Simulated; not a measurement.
## Geometry relaxation, with input and output: C2H5BO (part 2 of 2)

C2H5BO; RKS PBE-D4/def2-SVP.

Geometry of the input (Å):
```
C  1.0247  1.1427  -0.1913
C  -0.1218  0.4627  -0.2348
B  -0.2235  -0.9692  0.3493
O  -1.3652  -1.6995  0.3324
H  0.1456  -0.3843  -0.8133
H  1.1313  2.1474  -0.5901
H  -0.9839  0.9496  -0.6948
H  0.7318  -1.4940  0.8504
H  -2.1059  -1.2435  -0.0769
```

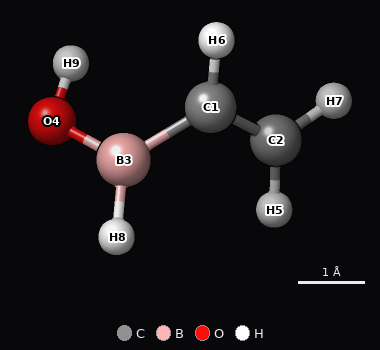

*The geometry at step 16 of the log (ball-and-stick view, seen on its broad side; atoms are numbered from 1 in the order of the input).*

Trajectory as extended XYZ, continued:
```
9
Properties=species:S:1:pos:R:3:forces:R:3 step=7 energy=-4866.29036
C     1.0140    1.0352   -0.0673   -0.8293  -0.3737  -0.2499
C     0.0209    0.2746   -0.7806    0.5876   0.5273   0.2055
B    -0.1375   -0.9145    0.3365    0.1878  -0.0155   0.0908
O    -1.3772   -1.3093    0.7183   -0.1336   0.1374  -0.0076
H     0.4398   -0.5455   -1.4439    0.0002   0.0531   0.1175
H     0.5106    2.0063    0.2363    0.0979  -0.2031  -0.1032
H    -0.9465    0.6583   -1.1898    0.0200  -0.0102  -0.0202
H     0.8121   -1.5431    0.7487   -0.0860  -0.0291  -0.0957
H    -2.1030   -0.7502    0.3728    0.1553  -0.0861   0.0630
9
Properties=species:S:1:pos:R:3:forces:R:3 step=8 energy=-4866.37042
C     0.9142    1.0005    0.0317   -1.3489  -0.7925  -0.5781
C     0.0472    0.2579   -0.8506    0.7633   0.6731   0.3591
B    -0.1026   -0.9138    0.3198   -0.4921   0.1131   0.3881
O    -1.3629   -1.2127    0.7962    0.6524   0.2891  -0.3003
H     0.5468   -0.5492   -1.4729   -0.1188   0.0992   0.2232
H     0.3453    1.9443    0.2957    0.2007  -0.1786  -0.0341
H    -0.9024    0.6168   -1.3233    0.1548  -0.0217  -0.0507
H     0.8186   -1.6280    0.6368   -0.0870  -0.0894  -0.0856
H    -2.0711   -0.6039    0.4977    0.2756  -0.0923   0.0785
9
Properties=species:S:1:pos:R:3:forces:R:3 step=9 energy=-4866.60542
C     0.7752    0.9278    0.1442   -2.0644  -1.4922  -1.4711
C     0.0543    0.2516   -0.9204    1.2245   0.9559   0.5698
B    -0.0783   -0.8921    0.3138    1.0772   0.5070   0.5028
O    -1.2999   -1.1147    0.8525   -0.5837   0.0804   0.0669
H     0.6176   -0.5712   -1.4653   -0.3177   0.1980   0.2564
H     0.2029    1.8774    0.3525    0.2014  -0.1720   0.1456
H    -0.8567    0.5994   -1.4770    0.3807   0.0228  -0.0056
H     0.8124   -1.6981    0.5318   -0.2693   0.0517  -0.2243
H    -1.9943   -0.4683    0.5989    0.3512  -0.1515   0.1593
9
Properties=species:S:1:pos:R:3:forces:R:3 step=10 energy=-4867.21249
C     0.6249    0.8244    0.2112   -2.4921  -1.7610  -2.3201
C     0.0819    0.2599   -1.0092    1.2709   0.9736   0.9147
B    -0.0134   -0.8248    0.3598    0.6117   0.8837   1.2386
O    -1.2681   -1.0488    0.9055    0.1499  -0.0117  -0.2118
H     0.6416   -0.6008   -1.4761   -0.4075   0.1195   0.2243
H     0.0949    1.7982    0.4267    0.2515  -0.4859   0.2660
H    -0.7909    0.6055   -1.6176    0.5007   0.2508  -0.0462
H     0.8080   -1.7238    0.4453   -0.2282   0.0449  -0.2290
H    -1.9457   -0.3780    0.6854    0.3432  -0.0139   0.1636
9
Properties=species:S:1:pos:R:3:forces:R:3 step=11 energy=-4867.91336
C     0.4701    0.7077    0.2257   -1.4385   0.5308  -3.1387
C     0.1223    0.2821   -1.1019    1.0225   0.4814   1.3220
B     0.0430   -0.7500    0.4435    0.0304  -0.9575   1.4190
O    -1.2295   -1.0074    0.9422   -0.1671  -0.3004   0.0048
H     0.6212   -0.6470   -1.4869   -0.4092   0.2231   0.0797
H    -0.0108    1.6842    0.5032    0.2194  -0.5806   0.2306
H    -0.6990    0.6603   -1.7544    0.5766   0.4392  -0.0105
H     0.8045   -1.7122    0.3909   -0.2023   0.1856  -0.1130
H    -1.8886   -0.3058    0.7686    0.3681  -0.0217   0.2060
9
Properties=species:S:1:pos:R:3:forces:R:3 step=12 energy=-4868.46142
C     0.3756    0.7106    0.1464   -0.8670  -0.9674  -1.3248
C     0.1595    0.3177   -1.1685    0.1550   0.3198   0.6804
B     0.0669   -0.7764    0.5771   -0.4159   0.2614   0.2177
O    -1.2317   -1.0579    0.9896    0.3366  -0.0604   0.1051
H     0.5742   -0.6720   -1.4941   -0.2800   0.3417  -0.0074
H    -0.0783    1.6595    0.5135    0.1332  -0.2980  -0.0547
H    -0.5816    0.7758   -1.8640    0.6477   0.3058  -0.1059
H     0.7894   -1.7429    0.3743    0.0162   0.2122   0.2468
H    -1.8409   -0.3026    0.8566    0.2742  -0.1151   0.2429
9
Properties=species:S:1:pos:R:3:forces:R:3 step=13 energy=-4868.77453
C     0.2803    0.6423    0.0910   -0.2503   0.7235   0.1703
C     0.1595    0.3312   -1.2152   -0.2529   0.1999  -0.9634
B     0.0533   -0.7713    0.6199   -0.4091  -0.8515   0.3757
O    -1.2222   -1.0901    1.0457    0.2148   0.0043   0.2232
H     0.5329   -0.6686   -1.5398   -0.2624   0.2174  -0.1527
H    -0.0912    1.6032    0.5134    0.0262  -0.2628  -0.1982
H    -0.4629    0.9021   -1.9536    0.7701   0.0276   0.0991
H     0.8029   -1.7146    0.4347    0.0742   0.0670   0.2149
H    -1.8195   -0.3223    0.9349    0.0893  -0.1253   0.2311
9
Properties=species:S:1:pos:R:3:forces:R:3 step=14 energy=-4869.01542
C     0.2130    0.6294    0.0516   -0.2393  -0.6670  -0.0281
C     0.1632    0.3627   -1.2755   -0.3507   0.4838  -0.4587
B     0.0287   -0.8185    0.6500   -0.1374   0.4522   0.1421
O    -1.2176   -1.1282    1.1364    0.1413   0.0003   0.0647
H     0.4847   -0.6487   -1.6026   -0.1382   0.1343  -0.2145
H    -0.1138    1.5946    0.4890   -0.0269  -0.1432  -0.1497
H    -0.3333    1.0140   -2.0479    0.7048  -0.1613   0.2991
H     0.8198   -1.7356    0.5124    0.0000   0.0593   0.1086
H    -1.8115   -0.3580    1.0176    0.0465  -0.1584   0.2365
9
Properties=species:S:1:pos:R:3:forces:R:3 step=15 energy=-4869.19127
C     0.1344    0.5804    0.0173   -0.0053  -0.0624  -0.7024
C     0.1633    0.3783   -1.3303   -0.3098   0.6829  -0.1136
B     0.0128   -0.8177    0.6941   -0.1896  -0.1026  -0.1159
O    -1.2067   -1.1579    1.2118    0.0690   0.0465   0.2334
H     0.4405   -0.6367   -1.6812   -0.0768   0.1569  -0.2183
H    -0.1427    1.5565    0.4647   -0.0506  -0.1066  -0.1511
H    -0.1843    1.1189   -2.1212    0.5832  -0.5101   0.7058
H     0.8266   -1.7173    0.5592    0.0080   0.0612   0.1752
H    -1.8108   -0.3926    1.1165   -0.0281  -0.1659   0.1869
9
Properties=species:S:1:pos:R:3:forces:R:3 step=16 energy=-4869.31935
C     0.0720    0.5124   -0.0425   -0.0144  -0.1337  -0.5605
C     0.1651    0.3951   -1.3931    0.0725   0.6335  -0.2590
B    -0.0341   -0.8531    0.7107    0.0384  -0.0461   0.1040
O    -1.1977   -1.1544    1.3669    0.1119   0.2235  -0.1581
H     0.5302   -0.5529   -1.8392   -0.3105   0.0648  -0.0330
H    -0.1789    1.4955    0.4004   -0.2516  -0.0739  -0.0158
H    -0.1066    1.2191   -2.1213    0.4374  -0.5273   0.5723
H     0.7935   -1.7427    0.6423    0.0514  -0.0131   0.0379
H    -1.8103   -0.4071    1.2067   -0.1353  -0.1277   0.3121
9
Properties=species:S:1:pos:R:3:forces:R:3 step=17 energy=-4869.42574
C     0.0179    0.4740   -0.0991    0.0418  -0.1132  -0.3835
C     0.2417    0.4325   -1.4377   -0.3804  -0.1979  -0.2013
B    -0.0496   -0.8650    0.7159   -0.3304  -0.0417   0.0553
O    -1.1759   -1.1617    1.4452    0.2140   0.3654  -0.1895
H     0.4546   -0.5495   -1.9375    0.1261   0.5562   0.1874
H    -0.3053    1.4381    0.3438    0.0541  -0.0164   0.0065
H     0.0643    1.3050   -2.1175    0.2461  -0.3547   0.3341
H     0.7971   -1.7403    0.6791    0.0263   0.0229  -0.0128
H    -1.8115   -0.4213    1.3387    0.0023  -0.2205   0.2039
9
Properties=species:S:1:pos:R:3:forces:R:3 step=18 energy=-4869.48409
C    -0.0208    0.4418   -0.1532   -0.1507   0.0883  -0.1038
C     0.2609    0.4365   -1.4774   -0.0497  -0.0892  -0.0927
B    -0.1006   -0.8694    0.7016    0.2549   0.2674  -0.4040
O    -1.1509   -1.1411    1.5062   -0.1632  -0.4033   0.4829
H     0.5580   -0.4987   -2.0018    0.0040   0.2314   0.1432
H    -0.3585    1.4054    0.2871    0.0043  -0.0649  -0.0404
H     0.1429    1.3366   -2.1182    0.1157  -0.1737   0.1496
H     0.7432   -1.7387    0.6560    0.1112  -0.1450  -0.0656
H    -1.8410   -0.4606    1.5307   -0.1264   0.2890  -0.0692
9
Properties=species:S:1:pos:R:3:forces:R:3 step=19 energy=-4869.54712
C    -0.1160    0.4288   -0.1928   -0.1061   0.0334  -0.0237
C     0.3071    0.4450   -1.4772    0.0564  -0.1170  -0.1249
B    -0.1527   -0.8807    0.6606    0.0130  -0.1098  -0.0011
O    -1.0985   -1.1169    1.6180    0.1333  -0.1657  -0.0190
H     0.7100   -0.4692   -1.9631   -0.0152   0.1813   0.1357
H    -0.5410    1.3719    0.2125    0.0045  -0.0515  -0.0214
H     0.2400    1.3440   -2.1197    0.0222  -0.0750   0.0691
H     0.6556   -1.7935    0.4908   -0.1711   0.1585   0.0134
H    -1.7715   -0.4176    1.7018    0.0629   0.1458  -0.0280
9
Properties=species:S:1:pos:R:3:forces:R:3 step=20 energy=-4869.56826
C    -0.2044    0.4132   -0.2293    0.1336   0.0340  -0.4110
C     0.3452    0.4517   -1.4746    0.0017  -0.1736   0.2573
B    -0.2109   -0.8999    0.6136   -0.1463  -0.2346   0.4735
O    -1.0585   -1.1103    1.6829    0.1174   0.3477  -0.3551
H     0.8641   -0.4366   -1.9080   -0.2049   0.2749   0.2042
H    -0.7000    1.3363    0.1497    0.0261  -0.1401  -0.1193
H     0.3039    1.3466   -2.1233    0.0069  -0.0369   0.0631
H     0.5616   -1.8341    0.3610   -0.3047   0.2514   0.0525
H    -1.6679   -0.3550    1.8590    0.3702  -0.3228  -0.1652
9
Properties=species:S:1:pos:R:3:forces:R:3 step=21 energy=-4869.58493
C    -0.2535    0.3366   -0.2669    0.0386   0.0515  -0.0654
C     0.3682    0.4633   -1.4597   -0.0050   0.1041  -0.0720
B    -0.2365   -0.9443    0.6123    0.3679  -0.3716  -0.3021
O    -1.0117   -1.0490    1.7215   -0.2208   0.1813   0.2087
H     0.9606   -0.3605   -1.9007   -0.0394   0.0540   0.0699
H    -0.8296    1.2120    0.0907   -0.0613   0.1176  -0.0027
H     0.2994    1.3994   -2.0471    0.0670  -0.1389  -0.0197
H     0.4662   -1.9209    0.3431   -0.1646   0.2011   0.0585
H    -1.5301   -0.2249    1.8378    0.0177  -0.1991   0.1247
9
Properties=species:S:1:pos:R:3:forces:R:3 step=22 energy=-4869.59965
C    -0.2631    0.3661   -0.2719   -0.0375   0.1032   0.0525
C     0.3757    0.4654   -1.4588    0.1446  -0.0823  -0.1308
B    -0.2359   -0.9208    0.6072   -0.0755  -0.2224  -0.1148
O    -0.9945   -1.0710    1.7323   -0.0509   0.1783   0.0182
H     0.9839   -0.3731   -1.8597   -0.1248   0.1367   0.1048
H    -0.8505    1.2492    0.0580    0.0067  -0.0135  -0.0119
H     0.3274    1.3748   -2.0872    0.0100  -0.0771   0.0373
H     0.4320   -1.8994    0.2911   -0.0082   0.1270   0.0672
H    -1.5417   -0.2795    1.9201    0.1356  -0.1500  -0.0223
9
Properties=species:S:1:pos:R:3:forces:R:3 step=23 energy=-4869.60582
C    -0.2958    0.3728   -0.2845    0.0083  -0.0502   0.0056
C     0.3839    0.4648   -1.4496   -0.0554   0.0509   0.0469
B    -0.2585   -0.9251    0.5796   -0.0470   0.0831   0.0294
O    -0.9703   -1.0686    1.7334   -0.0157  -0.0587   0.0556
H     0.9941   -0.3815   -1.8080    0.0205  -0.0041  -0.0353
H    -0.8969    1.2476    0.0398    0.0143   0.0083  -0.0432
H     0.3597    1.3660   -2.0855    0.0317   0.0024  -0.0299
H     0.4164   -1.8863    0.2548    0.0225  -0.0333  -0.0126
H    -1.4995   -0.2780    1.9510    0.0208   0.0016  -0.0165
9
Properties=species:S:1:pos:R:3:forces:R:3 step=24 energy=-4869.60689
C    -0.3061    0.3687   -0.2902   -0.0037   0.0133  -0.0021
C     0.3856    0.4667   -1.4482    0.0007  -0.0078   0.0065
B    -0.2669   -0.9244    0.5823    0.0094  -0.0379  -0.0238
O    -0.9649   -1.0738    1.7447    0.0145   0.0164  -0.0148
H     1.0015   -0.3756   -1.8093    0.0074  -0.0003   0.0042
H    -0.9099    1.2466    0.0183   -0.0012   0.0039   0.0079
H     0.3736    1.3702   -2.0826   -0.0078  -0.0052   0.0047
H     0.4062   -1.8874    0.2501    0.0003   0.0049  -0.0009
H    -1.4860   -0.2793    1.9659   -0.0196   0.0127   0.0182
9
Properties=species:S:1:pos:R:3:forces:R:3 step=25 energy=-4869.60704
C    -0.3091    0.3676   -0.2919    0.0027  -0.0001  -0.0058
C     0.3869    0.4669   -1.4471   -0.0007   0.0010  -0.0001
B    -0.2689   -0.9263    0.5792   -0.0003   0.0037   0.0012
O    -0.9615   -1.0707    1.7452   -0.0009  -0.0014   0.0031
H     1.0078   -0.3732   -1.8047   -0.0006   0.0001   0.0013
H    -0.9154    1.2441    0.0162   -0.0014  -0.0016   0.0011
H     0.3735    1.3700   -2.0820    0.0004  -0.0010   0.0021
H     0.4015   -1.8903    0.2458    0.0000  -0.0012  -0.0019
H    -1.4818   -0.2762    1.9703    0.0008   0.0005  -0.0010
```

Summary:

| quantity | value |
| --- | --- |
| outcome | converged |
| total energy | −4869.6071 eV |
| mean-field energy | −4869.4811 eV |
| dispersion energy | −0.1260 eV |
| SCF solution under orbital rotations | stable |
| largest force (length of the vector) at the end | 0.006 eV/Å |
| dipole moment | 2.04 D |
| hardware | 2 threads of Arm Neoverse V1, 23 GiB of memory available, shared host |
| wall time | 31 s (CPU time 57 s) |
| peak memory | 0.12 GiB |
